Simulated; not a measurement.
C3H9BSi: several calculations on one system

Part 1: Relaxation

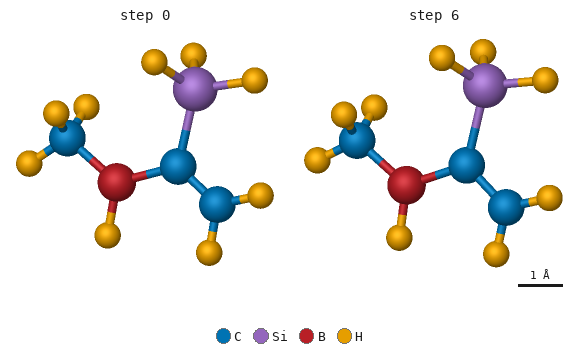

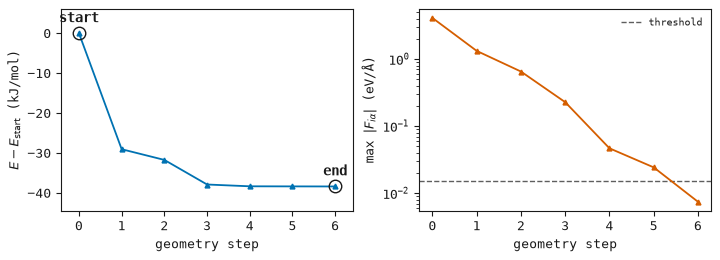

First and last geometry of a relaxation of C₃H₉BSi, with the history of the run. Style: ball-and-stick. Shown at a tilt.

The run was meant to prepare an end point of a later path (torsion) calculation, from a guessed geometry; whether the relaxed structure still is that end point isn't judged here.

These are results of RKS B3LYP-D4/def2-SVP, not measurements. (no spin polarisation; force threshold 0.015 eV/Å; at most 40 steps)

**Read the history and describe the run.**

It converged. An H atom moves most after the best rigid fit: 0.10 Å. By element the largest moves are H 0.10 Å, Si 0.08 Å, B 0.08 Å, C 0.07 Å. Near-neighbour distances that change, for instance: C–C 1.281 → 1.353 Å, C–Si 1.823 → 1.884 Å, H–Si 1.460 → 1.494 Å, B–H 1.245 → 1.215 Å. Bond angles that change, for instance: B–C–H 108.8° → 115.1°, C–C–B 123.7° → 117.9°, H–C–H 112.6° → 108.1°. The energy falls by 38.4 kJ/mol in 6 geometry steps. Largest force component: 4.1 eV/Å at the start, 0.0074 eV/Å at the end.

```json
{"step": "0", "E − E(0), kJ/mol": "0.00", "largest force component, eV/Å": "4.1061"}
{"step": "1", "E − E(0), kJ/mol": "-29.04", "largest force component, eV/Å": "1.3244"}
{"step": "2", "E − E(0), kJ/mol": "-31.72", "largest force component, eV/Å": "0.6520"}
{"step": "3", "E − E(0), kJ/mol": "-37.88", "largest force component, eV/Å": "0.2277"}
{"step": "4", "E − E(0), kJ/mol": "-38.33", "largest force component, eV/Å": "0.0467"}
{"step": "5", "E − E(0), kJ/mol": "-38.35", "largest force component, eV/Å": "0.0243"}
{"step": "6", "E − E(0), kJ/mol": "-38.37", "largest force component, eV/Å": "0.0074"}
```

Part 2: Relaxation

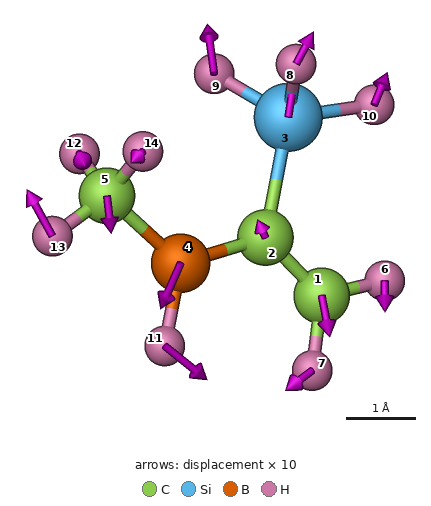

A relaxation of C3H9BSi. The starting structure is drawn; purple arrows show the displacements, 10 times their true length. The two geometries are superimposed by the best rigid fit.

The picture is a ball-and-stick view, seen at a tilt.

The run was meant to prepare an end point of a later path (torsion) calculation, from a guessed geometry; whether the relaxed structure still is that end point isn't judged here.

Method: RKS B3LYP-D4/def2-SVP.

Input
```yaml
crystal:
  periodic: [false, false, false]
  atoms:
    - { symbol: C, position_ang: [-0.9882, 1.6684, 0.7] }
    - { symbol: C, position_ang: [-0.3336, 0.6413, 0.3029] }
    - { symbol: Si, position_ang: [1.2641, 0.2822, 1.1033] }
    - { symbol: B, position_ang: [-0.8052, -0.2885, -0.8379] }
    - { symbol: C, position_ang: [-0.0788, -1.5902, -1.3477] }
    - { symbol: H, position_ang: [-0.6718, 2.3881, 1.469] }
    - { symbol: H, position_ang: [-1.9659, 1.9539, 0.234] }
    - { symbol: H, position_ang: [2.39944, 0.24072, 0.12027] }
    - { symbol: H, position_ang: [1.26768, -1.03534, 1.73194] }
    - { symbol: H, position_ang: [1.58918, 1.30458, 2.13149] }
    - { symbol: H, position_ang: [-1.9285, -0.0516, -1.3206] }
    - { symbol: H, position_ang: [0.0796, -2.2776, -0.4662] }
    - { symbol: H, position_ang: [-0.7042, -2.0639, -2.1479] }
    - { symbol: H, position_ang: [0.8828, -1.2654, -1.711] }
basis:
  gaussian: { orbitals: def2-SVP }
hamiltonian:
  xc: b3lyp
  dispersion: d4
relax:
  f_tol: 0.015
  max_steps: 40
```

Run as
```bash
dft run input.yaml --threads 2 --pin off --max-ram 3072MiB --backend cpu --events-out ev --progress --plain --runs-dir out
```

Q: What happened in the run?

A: H9 moves most after the best rigid fit: 0.090 Å. By element the largest moves are H 0.090 Å, Si 0.084 Å, B 0.082 Å, C 0.067 Å. Near-neighbour distances that change, for instance: C1–C2 1.281 → 1.353 Å, C2–Si3 1.823 → 1.884 Å, Si3–H9 1.460 → 1.494 Å, B4–H11 1.245 → 1.214 Å. Bond angles that change, for instance: B4–C5–H13 108.8° → 115.1°, C1–C2–B4 123.7° → 117.9°, H13–C5–H14 112.6° → 108.2°. After 5 geometry steps the energy has fallen by 37.7 kJ/mol. The largest force component goes from 4.1 to 0.014 eV/Å. Cost: 15 s on 2 threads of AMD EPYC 9R14 (Zen 4) (shared host), peak memory 0.29 GiB.

Part 3: Path

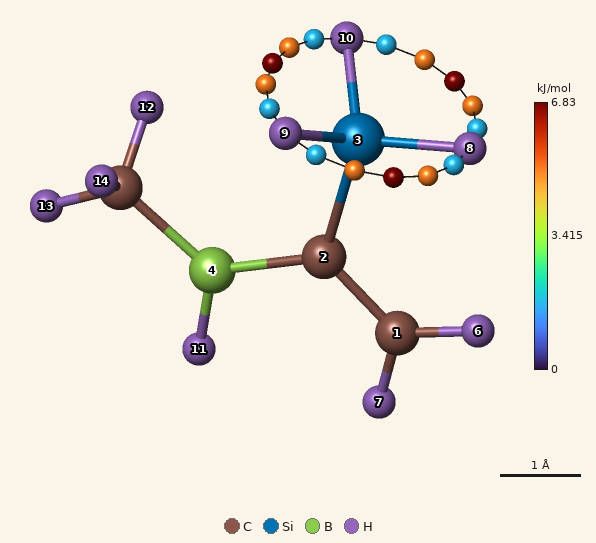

NEB run on C3H9BSi. Images are numbered from 0 (start) to 6 (end). The start is drawn whole; smaller spheres mark the moving atoms (H) in the later images, joined by lines and coloured by the energy of the image relative to the start. Style: ball-and-stick. Shown at a tilt.

Method: RKS B3LYP-D4/def2-SVP. Run with 5 movable images; climbing image; force threshold 0.05 eV/Å; iteration limit 60; starting path through a guess of the saddle point.

> What moves, how far, and at what cost in energy?

The motion is a rotation about the C–Si bond by about 120°. No bond forms or breaks between the ends. Bond angles that change up to the highest image, for instance: Si–C–B 122.2° → 124.6°. The two ends have the same energy, and the highest point, image 3, lies 6.8 kJ/mol above the start. The band converged in 6 iterations. The largest component of the band force went from 4.3 to 0.036 eV/Å. The climbing image converged on the top of the path. Its vibrational analysis gives 2 imaginary modes over 30i cm⁻¹, so it isn't confirmed as a transition state.

The run took 76 s on 2 threads of AMD EPYC 9R14 (Zen 4) (shared host), peak memory 0.3 GiB.
